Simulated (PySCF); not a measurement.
## Geometry relaxation of HCl

The run: geometry relaxation of HCl. Method and program: RKS PBE0-D4/def2-TZVP, density fitting (PySCF 2.14.0).

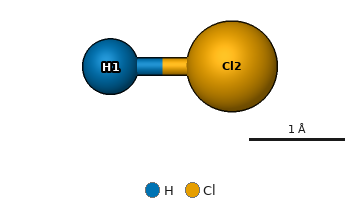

Fig. 1: The structure as given in the input (ball-and-stick view, seen on its broad side; atoms are numbered from 1 in the order of the input). Bond lengths as drawn: Cl–H 1.28 Å.

**Input file**
```python
import json, numpy as np
from pyscf import gto, scf, dft, mp, cc
EV, BOHR = 27.211386245988, 0.529177210903
mol = gto.M(atom="""
H 1.752411 -2.277131 -0.051383
Cl 0.800692 -2.308244 -0.906477
""", basis="def2-tzvp", charge=0, spin=0, max_memory=7225, verbose=0)
def mean_field(mol, dm=None):
    mf = dft.RKS(mol, xc="pbe0").density_fit()
    mf.conv_tol = 1e-9; mf.grids.level = 4
    mf.kernel(dm0=dm)
    if not mf.converged: mf = mf.newton().run(mf.mo_coeff, mf.mo_occ)
    assert mf.converged
    return mf
def d4(mol):
    from pyscf.dispersion.dftd4 import DFTD4Dispersion
    real = gto.M(atom=[(mol.atom_pure_symbol(i), mol.atom_coord(i)) for i in range(2)], unit='B', charge=mol.charge, spin=None, basis='def2-svp', verbose=0)
    r = DFTD4Dispersion(real, xc="pbe0", atm=True).get_dispersion(grad=True); return r["energy"], r["gradient"]
def energy_and_gradient(mol, dm=None):
    mf = mean_field(mol, dm); e, g = d4(mol)
    return mf, (mf.e_tot + e) * EV, (mf.nuc_grad_method().kernel()[:2] + g) * EV / BOHR
out = {}
# rational-function steps on a BFGS-updated Hessian; the first Hessian (eV/A^2) comes from GFN2-xTB
H = np.load("h0.npy"); x = mol.atom_coords(unit="A").ravel(); dm = old = None; trust = 0.2; steps = []
for it in range(90):
    mol.set_geom_(x.reshape(-1, 3), unit="A"); mf, e, g = energy_and_gradient(mol, dm); g = g.ravel(); dm = mf.make_rdm1()
    print(f"relax step {it + 1}: E = {e:.6f} eV, largest force component {abs(g).max():.4f} eV/A", flush=True); steps.append([e, x.reshape(-1, 3).tolist(), (-g).reshape(-1, 3).tolist()])
    if abs(g).max() < 0.008: out['converged'] = True; break
    if old is not None:
        s, z = x - old[0], g - old[1]
        if s @ z > 1e-8: H = H + np.outer(z, z) / (s @ z) - np.outer(H @ s, H @ s) / (s @ H @ s)
        trust = max(0.03, trust / 2) if e > old[2] + 1e-4 else min(0.35, trust * 1.3)
    w, V = np.linalg.eigh(H); w = np.maximum(abs(w), 0.08); f = V.T @ g; M = np.diag(np.append(w, 0.0)); M[-1, :-1] = M[:-1, -1] = f
    dx = V @ (-f / (w - np.linalg.eigvalsh(M)[0])); big = np.linalg.norm(dx.reshape(-1, 3), axis=1).max(); dx *= min(1, trust / big)
    old = (x, g, e); x = x + dx
out.update(energy=e, forces=steps[-1][2], positions=steps[-1][1], steps=steps)
out['s2'] = mf.spin_square()[0]; out['nelec'] = mol.nelec
print(f"Total energy {out['energy']:.6f} eV, <S^2> {out['s2']:.4f}")
json.dump(out, open("out.json", "w"), default=float)
```

Hardware: 4 threads of Oxide Virtual Turin-like, 27 GiB of memory available, shared host.

Command:
```bash
OMP_NUM_THREADS=4 python run.py
```

**What the program printed**
```
relax step 1: E = -12535.321549 eV, largest force component 0.0227 eV/A
relax step 2: E = -12535.321561 eV, largest force component 0.0101 eV/A
relax step 3: E = -12535.321563 eV, largest force component 0.0000 eV/A
```

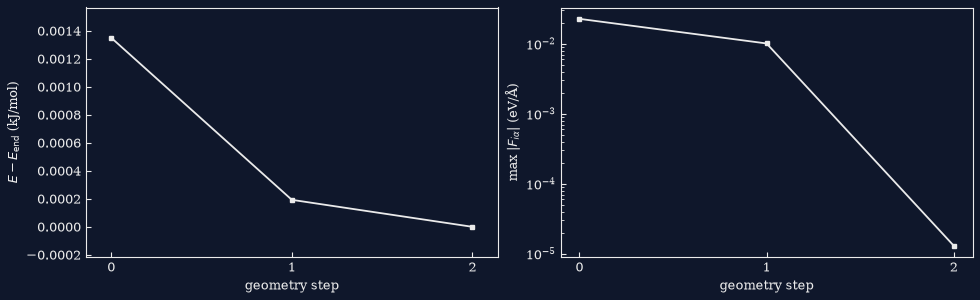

Fig. 2: Progress of the relaxation, step by step (the first geometry is step 0 here and step 1 in the log). No atom moves by more than 0.005 Å after the best rigid fit. Over 2 geometry steps the energy falls by next to nothing (0.0 kJ/mol). The largest force component goes from 0.023 to under 0.0001 eV/Å.

```
Total energy -12535.321563 eV, <S^2> 0.0000
```

**Trajectory as extended XYZ (Å, eV, eV/Å), 3 frames, from step=1 to step=3**
```
2
Properties=species:S:1:pos:R:3:forces:R:3 step=1 energy=-12535.32155
H     1.7524   -2.2771   -0.0514   -0.0227  -0.0007  -0.0204
Cl    0.8007   -2.3082   -0.9065    0.0227   0.0007   0.0204
2
Properties=species:S:1:pos:R:3:forces:R:3 step=2 energy=-12535.32156
H     1.7519   -2.2772   -0.0518    0.0101   0.0003   0.0091
Cl    0.8011   -2.3082   -0.9060   -0.0101  -0.0003  -0.0091
2
Properties=species:S:1:pos:R:3:forces:R:3 step=3 energy=-12535.32156
H     1.7520   -2.2772   -0.0517    0.0000   0.0000   0.0000
Cl    0.8009   -2.3082   -0.9061    0.0000   0.0000   0.0000
```

**Results in brief**

| quantity | value |
| --- | --- |
| outcome | converged |
| total energy | −12535.3216 eV |
| largest force (length of the vector) at the end | under 0.001 eV/Å |
| wall time | 2.6 s (CPU time 6.4 s) |
| peak memory | 0.35 GiB |
